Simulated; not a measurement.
# Superlattices: InGaSbAs by DFT and G0W0

Wanted: a short ladder of methods on each member of a series (InGaSbAs; superlattices).

Calculated with an electronic-structure code; PBEsol, HSE06 and G0W0, plane waves, PAW.

The structure was built from a prototype and need not be the compound's stable phase.

## (1) The structure

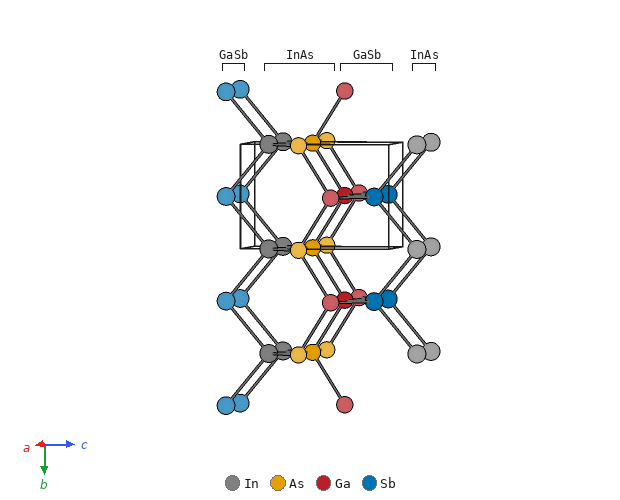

The cell as given, from the side, with the c axis across the page (indium grey, arsenic orange, gallium red, antimony blue). 1×2×1 cells are drawn. Some periodic images of atoms are drawn too.

Structure file:

```cif
data_structure
_symmetry_space_group_name_H-M 'Pmm2'
_symmetry_Int_Tables_number 25
_cell_length_a 4.2852
_cell_length_b 4.3274
_cell_length_c 6.1214
_cell_angle_alpha 90.000
_cell_angle_beta 90.000
_cell_angle_gamma 90.000
_cell_volume 113.51
loop_
_atom_site_label
_atom_site_type_symbol
_atom_site_symmetry_multiplicity
_atom_site_Wyckoff_symbol
_atom_site_fract_x
_atom_site_fract_y
_atom_site_fract_z
_atom_site_occupancy
In1 In 1 a 0.00000 0.00000 0.85788 1
As1 As 1 b 0.00000 0.50000 0.60976 1
Ga1 Ga 1 d 0.50000 0.50000 0.39248 1
Sb1 Sb 1 c 0.50000 0.00000 0.14662 1
```

The structure was relaxed with PBEsol. The runs that relaxed it are not among those shown. Spin-orbit coupling is left out unless a step names it. The default PAW set here is soft_2. Its files were made with PBE.

## (2) InGaSbAs, (InAs)1(GaSb)1 along [001]: PBEsol

Levels along a band path, at the cheap level, show where the edges lie and whether the meshes to come will hold them.

This step: DFT, PBEsol, plane waves, PAW.

Contents of input.yaml:

```yaml
crystal:
  lattice:
    - [4.3273715747, 0.0, 0.0]
    - [0.0, 4.2852318524, 0.0]
    - [0.0, 0.0, 6.1213894151]
  atoms:
    - { symbol: In, position: [0.0, 0.0, 0.1421160054] }
    - { symbol: As, position: [0.5, 0.0, 0.3902374247] }
    - { symbol: Ga, position: [0.5, 0.5, 0.6075232557] }
    - { symbol: Sb, position: [0.0, 0.5, 0.8533768713] }
kpoints:
  mp_grid: { grid: [6, 6, 4] }
  band_path:
    path:
      - [[0.0, 0.0, 0.0], [0.5, 0.0, 0.0], [0.5, 0.5, 0.0], [0.0, 0.5, 0.0], [0.0, 0.0, 0.0], [0.0, 0.0, 0.5], [0.5, 0.0, 0.5], [0.5, 0.5, 0.5], [0.0, 0.5, 0.5], [0.0, 0.0, 0.5]]
      - [[0.5, 0.0, 0.0], [0.5, 0.0, 0.5]]
      - [[0.0, 0.5, 0.0], [0.0, 0.5, 0.5]]
      - [[0.5, 0.5, 0.0], [0.5, 0.5, 0.5]]
    npoints: 10
hamiltonian:
  xc: pbesol
scf:
  occupations: { method: fermi_dirac, width: 0.02 }
  n_extra_bands: 5
output:
  eigenvalues: true
  write_density: true
  write_potential: true
  elf: true
  volumetric_format: npy
```

On the command line:

```bash
> dft run input.yaml --threads 3 --pin off --max-ram 92160MiB --backend cuda --events-out ev --progress --plain --runs-dir out --devices 1 --max-vram 13GiB  # rebuilt from the run's record
```

Numbers of over 12 decimals in the logs are rounded to 6 here.

The program printed:

```text
scf.n_extra_bands = 5 over 28 filled bands (N_el = 56.0): the run solves 33 bands
GPUs: using 1 of 1 available (devices: 1).
Engine: dft, x86_64-unknown-linux-gnu
Pseudopotentials: kind: paw
Pseudopotential: In, paw, valence charge 13, recommended cutoff 420 eV (normal), In.paw
Pseudopotential: As, paw, valence charge 15, recommended cutoff 420 eV (normal), As.paw
Pseudopotential: Ga, paw, valence charge 13, recommended cutoff 420 eV (normal), Ga.paw
Pseudopotential: Sb, paw, valence charge 15, recommended cutoff 420 eV (normal), Sb.paw
Functional definition: PBEsol
  exchange = pbesol_x
  correlation = pbesol_c
device memory: the entry about to start is reckoned to put 2.9 GiB on a device that reports 56.9 GiB free (of which the cap on the GPU budget leaves the run 13.0 GiB)
GPU FFT provider: cuFFT
GPU libraries: cuBLAS 13.8.2, cuFFT 12.4.0, cuSOLVER 12.3.4
Crystal: 4 atoms, lattice volume = 113.514 Å³
Basis set: ecut = 420 eV, 2205 PW (Γ)
Bands: 33, of which v1, the nominal top of the filled ones, is band 28 counted from 1 (27 counted from 0)
Symmetry: 4 space group operations
Space group: Pmm2 (ITA 25), of the structure as read, at distance tolerance 4.8e-5 Å
k-points: 48 of 144 (time reversal used)
Non-local potential: In, projectors of the file, l = 0: 2, l = 1: 2, l = 2: 2, l = 3: 2
Non-local potential: As, projectors of the file, l = 0: 2, l = 1: 2, l = 2: 3, l = 3: 1
Non-local potential: Ga, projectors of the file, l = 0: 2, l = 1: 2, l = 2: 3, l = 3: 1
Non-local potential: Sb, projectors of the file, l = 0: 2, l = 1: 2, l = 2: 2, l = 3: 2
PAW form: soft (Blöchl's): semilocal exchange-correlation on the pseudo side does not see the compensation charge
PAW frozen core: In, regenerated for the run's functional, and the local potential with it (the file was generated under x = pbe(κ = 0.804, μ = 0.219515), c = pbe(β = 0.066725))
PAW frozen core: As, regenerated for the run's functional, and the local potential with it (the file was generated under x = pbe(κ = 0.804, μ = 0.219515), c = pbe(β = 0.066725))
PAW frozen core: Ga, regenerated for the run's functional, and the local potential with it (the file was generated under x = pbe(κ = 0.804, μ = 0.219515), c = pbe(β = 0.066725))
PAW frozen core: Sb, regenerated for the run's functional, and the local potential with it (the file was generated under x = pbe(κ = 0.804, μ = 0.219515), c = pbe(β = 0.066725))
PAW one-centre angular grid: In, 590 points (default); XC on 64 Gauss nodes
PAW one-centre angular grid: As, 590 points (default); XC on 64 Gauss nodes
PAW one-centre angular grid: Ga, 590 points (default); XC on 64 Gauss nodes
PAW one-centre angular grid: Sb, 590 points (default); XC on 64 Gauss nodes
Initial density: superposition of atomic densities (neutral atoms: chi_scale 0, normalization atom), corrected by the library's trained network
Initial wavefunctions: pseudopotential atomic-orbital guess
GPU buffer pool allocated for 40500 grid points (all kernels)
GPU transforms: local potential and band sums: pruned to the plane-wave sphere, on 30×30×45
Functional: x = pbesol(κ = 0.804, μ = 0.123457), c = pbesol(β = 0.046)
SCF iter   1: F=—  HF=-20490.258987 eV  |F-HF|=—  |Δ(HF+E_count)|=         —  Δρ=3.73e-3  dr2=2.43e-2  ethr=1.77e-3  ⟨swp⟩=7.2  Hψ=6924  notcnv=0
preconditioner: auto → Resta (q_TF=auto, 2.425 Å⁻¹)  ε∞=3.4  [insulator: Δε(μ)=0.125 eV  Ē_g=13.445 eV  σ=0.020 eV  W_gap=0.50  n_scr=28 (ndim 8)  ℏωp=20.9 eV  f_vac=0.095  D(μ)=0.36/eV (n_scr^D=0)  ε∞_Penn≈3.4]
SCF iter   2: F=—  HF=-20490.250422 eV  |F-HF|=—  |Δ(HF+E_count)|=   8.57e-3  Δρ=1.69e-3  dr2=5.16e-3  ethr=4.35e-5  ⟨swp⟩=3.4  Hψ=3237  notcnv=0
SCF iter   3: F=—  HF=-20490.249569 eV  |F-HF|=—  |Δ(HF+E_count)|=   8.52e-4  Δρ=4.46e-4  dr2=4.14e-4  ethr=9.21e-6  ⟨swp⟩=3.0  Hψ=3158  notcnv=0
SCF iter   4: F=—  HF=-20490.249697 eV  |F-HF|=—  |Δ(HF+E_count)|=   1.28e-4  Δρ=2.11e-4  dr2=9.21e-5  ethr=7.39e-7  ⟨swp⟩=2.0  Hψ=2915  notcnv=0
SCF iter   5: F=—  HF=-20490.249902 eV  |F-HF|=—  |Δ(HF+E_count)|=   2.05e-4  Δρ=1.07e-4  dr2=1.39e-5  ethr=1.65e-7  ⟨swp⟩=2.0  Hψ=2449  notcnv=0
SCF iter   6: F=—  HF=-20490.249907 eV  |F-HF|=—  |Δ(HF+E_count)|=   4.68e-6  Δρ=3.49e-5  dr2=1.46e-6  ethr=2.49e-8  ⟨swp⟩=2.0  Hψ=2449  notcnv=0
SCF iter   7: F=—  HF=-20490.249909 eV  |F-HF|=—  |Δ(HF+E_count)|=   2.06e-6  Δρ=1.30e-5  dr2=1.66e-7  ethr=2.61e-9  ⟨swp⟩=2.0  Hψ=2929  notcnv=0
SCF iter   8: F=-20490.249909 eV  HF=-20490.249909 eV  |F-HF|=2.25e-8  |Δ(HF+E_count)|=   1.53e-7  Δρ=3.06e-6  dr2=1.21e-8  ethr=1.79e-10  ⟨swp⟩=4.0  Hψ=5344  notcnv=0
SCF 1 converged in 8 iterations: F = -20490.249909 eV  dr2 = 1.21e-8
[...]
device memory: the entry about to start is reckoned to put 1.7 GiB on a device that reports 49.4 GiB free (of which the cap on the GPU budget leaves the run 13.0 GiB)
NSCF: frozen V_eff on 124 k-points
SCF converged after 8 iterations
Free energy (F): -20490.249909 eV
Harris-Foulkes:  -20490.249909 eV  (|F-HF|=2.25e-8)
Internal energy: -20490.249498 eV  (E = F + TS)
E sigma→0 (E₀):  -20490.249703 eV
Entropy (-TS):   -0.000411 eV (-0.103 meV/atom)
Fermi energy:    7.643146 eV
--- Per-component energies (eV) ---
  E_band       = -586.723547
  E_kinetic    = 670.152145
  E_local      = -7248.579725  (includes V_loc(G=0)·N_el)
  E_nonlocal   = 490.639475
  E_hartree    = 3406.899146
  E_xc         = -497.577473
  E_vxc        = -333.154924  (∫ρ·V_xc dr)
  E_paw        = -12327.516808  (= ΣΔE_a)
  E_vpaw       = -979.579387  (= ΣTr[D̂ρ^β])
  E_aug_tail   = -0.000078  (compensation charges beyond the density's cutoff)
  E_ewald      = -4986.663346
  E_core_change = 2.397166  (= ΣΔE_core)
  E_smearing   = -0.000411  (= −TS)
  E_closure    = 0.000000  (closes the sum)
  Σ components = -20490.249909   (vs F -20490.249909, Δ=0.00e0)
--- Band table (eV; the first three rows and the last of 48) ---
  k-point 0: bands = [... 24 lower, 5.0114, 7.0737, 7.4665, 7.5108, 7.7325, 8.7931, 9.1786, 10.8253, ... 1 higher]
  k-point 1: bands = [... 24 lower, 5.2288, 5.4143, 6.9360, 7.2030, 8.5607, 9.0134, 9.7566, 10.4798, ... 1 higher]
  k-point 2: bands = [... 24 lower, 5.3917, 5.6506, 6.2447, 6.6845, 8.8589, 9.1750, 10.0761, 10.8053, ... 1 higher]
  k-point 47: bands = [... 24 lower, 4.3140, 4.4444, 4.5145, 4.5569, 11.2909, 11.3485, 11.5679, 11.8734, ... 1 higher]
```

The job ended after 12 s (1 × NVIDIA H100 80GB HBM3 (shared by 6 runs) with 3 threads of AMD EPYC 7R13 (Zen 3), shared host; peak memory 0.99 GiB; 22 s of CPU time).

This step gave:

- filled bands: 28
- gap: -0.1985 eV
- valence top at: k = (0.050, 0.000, 0.000)
- conduction bottom at: U
- least direct gap: 0.03689 eV

At this level the bands touch or overlap.

Electronic bands along the path, in eV, zero at the top of the highest nominally filled band:

```csv
point,band 25,band 26,band 27,band 28,band 29,band 30,band 31,band 32
Γ,-2.71,-0.65,-0.26,-0.21,0.01,1.07,1.45,3.10
X,-3.40,-3.04,-1.98,-0.60,1.16,3.01,4.10,4.12
S,-2.78,-2.75,-2.49,-2.45,0.97,1.01,1.23,1.37
Y,-3.29,-3.11,-1.52,-1.23,1.94,2.02,4.21,4.35
Γ,-2.71,-0.65,-0.26,-0.21,0.01,1.07,1.45,3.10
Z,-2.33,-2.07,-1.48,-1.04,1.13,1.45,2.35,3.08
U,-1.95,-1.31,-1.24,-0.46,-0.20,1.05,3.54,3.86
R,-3.41,-3.28,-3.21,-3.17,3.57,3.62,3.84,4.15
T,-1.46,-1.28,-1.24,-1.17,0.16,0.48,3.80,3.86
Z,-2.33,-2.07,-1.48,-1.04,1.13,1.45,2.35,3.08
jump to X,-3.40,-3.04,-1.98,-0.60,1.16,3.01,4.10,4.12
U,-1.95,-1.31,-1.24,-0.46,-0.20,1.05,3.54,3.86
jump to Y,-3.29,-3.11,-1.52,-1.23,1.94,2.02,4.21,4.35
T,-1.46,-1.28,-1.24,-1.17,0.16,0.48,3.80,3.86
jump to S,-2.78,-2.75,-2.49,-2.45,0.97,1.01,1.23,1.37
R,-3.41,-3.28,-3.21,-3.17,3.57,3.62,3.84,4.15
```

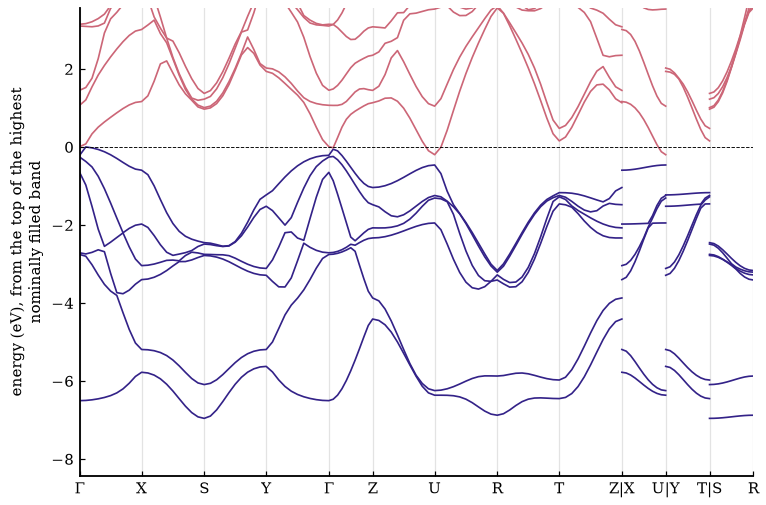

Electronic bands along the path; lines of filled and empty bands in two colours.

## (3) InGaSbAs, (InAs)1(GaSb)1 along [001]: HSE06

The screened hybrid is the usual rung above semilocal functionals: a quarter of exact exchange, cut off beyond a few ångström.

This step: DFT, HSE06, plane waves, PAW.

Contents of input.yaml:

```yaml
crystal:
  lattice:
    - [4.3273715747, 0.0, 0.0]
    - [0.0, 4.2852318524, 0.0]
    - [0.0, 0.0, 6.1213894151]
  atoms:
    - { symbol: In, position: [0.0, 0.0, 0.1421160054] }
    - { symbol: As, position: [0.5, 0.0, 0.3902374247] }
    - { symbol: Ga, position: [0.5, 0.5, 0.6075232557] }
    - { symbol: Sb, position: [0.0, 0.5, 0.8533768713] }
kpoints:
  mp_grid: { grid: [4, 4, 4] }
hamiltonian:
  xc: hse06
scf:
  occupations: { method: fermi_dirac, width: 0.03 }
  n_extra_bands: 5
output:
  eigenvalues: true
```

The program printed:

```text
[...]
GPUs: using 1 of 1 available (devices: 1).
[...]
GPU FFT provider: cuFFT
GPU libraries: cuBLAS 13.8.2, cuFFT 12.4.0, cuSOLVER 12.3.4
Crystal: 4 atoms, lattice volume = 113.514 Å³
Basis set: ecut = 420 eV, 2205 PW (Γ)
Bands: 33, of which v1, the nominal top of the filled ones, is band 28 counted from 1 (27 counted from 0)
Symmetry: 4 space group operations
[...]
k-points: 27 of 64 (time reversal used)
[...]
GPU buffer pool allocated for 40500 grid points (all kernels)
[...]
SCF iter   1: F=—  HF=-20722.057258 eV  |F-HF|=—  |Δ(HF+E_count)|=         —  Δρ=1.88e-3  dr2=7.89e-3  ethr=1.77e-3  ⟨swp⟩=7.1  Hψ=3565  notcnv=0
[...]
SCF iter  12: F=-20722.056289 eV  HF=-20722.056289 eV  |F-HF|=9.09e-11  |Δ(HF+E_count)|=   3.24e-9  Δρ=4.21e-7  dr2=3.78e-10  ethr=4.98e-12  ⟨swp⟩=4.0  Hψ=2361  notcnv=0
SCF 1 converged in 12 iterations: F = -20722.056289 eV  dr2 = 3.78e-10
[...]
GPU FFT provider: cuFFT
GPU libraries: cuBLAS 13.8.2, cuFFT 12.4.0, cuSOLVER 12.3.4
[...]
GPU buffer pool allocated for 40500 grid points (all kernels)
[...]
Exchange kernel: α = 0.2500, screened, ω = 0.2079 Å⁻¹, Wigner–Seitz truncation, v(0) = 1042.3926 eV·Å³, q-mesh 4×4×4, nearest image of the exchange supercell L = 17.14 Å, pair-density grid 20×20×27, without the augmentation charges, whose exchange is taken in its separable form by FFT convolution over the k-point mesh (sized by the pseudopotential files, 30×30×45 at the most), smooth part of the exact exchange by density-matrix convolution in up to 6.37 GiB of GPU memory as planned if the GPU has room (build and FFT work areas not counted)
Frozen-core exchange: fock
[...]
eigensolver tolerance schedule calibrated: the retry pair's looser diagonalisation under-reported the residual by θ = 0.36 (0.11/decade); ethr = c·dr2/N_el runs at the constant in force after the calibration composes with the one it found (an armed cap, an earlier calibration), c = 8.7e-2
[...]
SCF 2 stopped early in 7 iterations: F = -20732.128956 eV  dr2 = 5.87e-6
hybrid outer 1: dexx = +2.384e-2 eV, tail = 1.25e-4 eV
GPU FFT provider: cuFFT
GPU libraries: cuBLAS 13.8.2, cuFFT 12.4.0, cuSOLVER 12.3.4
GPU buffer pool allocated for 40500 grid points (all kernels)
[...]
Frozen-core exchange: fock
[...]
SCF 3 converged in 4 iterations: F = -20732.129021 eV  dr2 = 2.35e-8
hybrid outer 2: dexx = +2.224e-6 eV, tail = 9.97e-8 eV, Δε = 4.19e-3 eV (about 1.87e-4 eV left of the loop's levels)
hybrid SCF converged: 2 outer / 11 inner (+12 warm-up), last move |dexx| = 2.22e-6 eV, tail = 9.97e-8 eV
Stability not checked: this state was not tested for a lower state beside it, because the functional holds exact exchange (a hybrid, or Hartree-Fock), whose exchange loop this test does not read (fock_operator; see scf.lower_state_search)
Free energy (F): -20732.129022 eV
Frozen-core exchange: fock
[...]
Internal energy: -20732.128702 eV  (E = F + TS)
E sigma→0 (E₀):  -20732.128862 eV
Entropy (-TS):   -0.000319 eV (-0.080 meV/atom)
Fermi energy:    7.633636 eV
[...]
--- Band table (eV; the first three rows and the last of 27) ---
  k-point 0: bands = [... 24 lower, 4.5687, 7.1818, 7.2867, 7.5387, 7.7286, 9.2248, 9.6632, 11.3275, ... 1 higher]
  k-point 1: bands = [... 24 lower, 4.8082, 5.3044, 6.6840, 6.9823, 8.9591, 9.4834, 10.2823, 10.9968, ... 1 higher]
  k-point 2: bands = [... 24 lower, 4.9930, 5.2674, 5.9418, 6.4213, 9.3277, 9.6100, 10.6384, 11.4029, ... 1 higher]
  k-point 26: bands = [... 24 lower, 3.8548, 3.9933, 4.0680, 4.1505, 11.9585, 12.0283, 12.0955, 12.4097, ... 1 higher]
```

Elapsed: 36 s, on 1 × NVIDIA H100 80GB HBM3 (shared by 6 runs) with 3 threads; peak memory 1.4 GiB; 37 s of CPU time.

This step gave:

| Property | Result |
| --- | --- |
| gap | 0.1899 eV |
| valence top at | k = Γ |
| conduction bottom at | k = Γ |
| least direct gap | 0.1899 eV |
| exact-exchange fraction | 0.25 |

The gap stands +0.39 eV against PBEsol, and the conduction bottom moves to Γ.

(Continued in part 2 of 3.)

[Paths, hosts, dates, memory and timing lines, banners, echoed tables and standing remarks are left out of the program output.]

[Logs are printed without paths, hosts, clocks, repeated set-up lines and the standing remarks that a program may print on its own settings, such as how far it seeks lower states.]

[Runs of the session that timed out or met a known fault of the program may be left out.]

[Cells called generated may have been cut or substituted from an entry of the Crystallography Open Database or the Materials Project.]

[Hosts, paths, dates, database ids (printed as entryN), source tags and the programs' standing remarks are cut or masked in the printed files.]
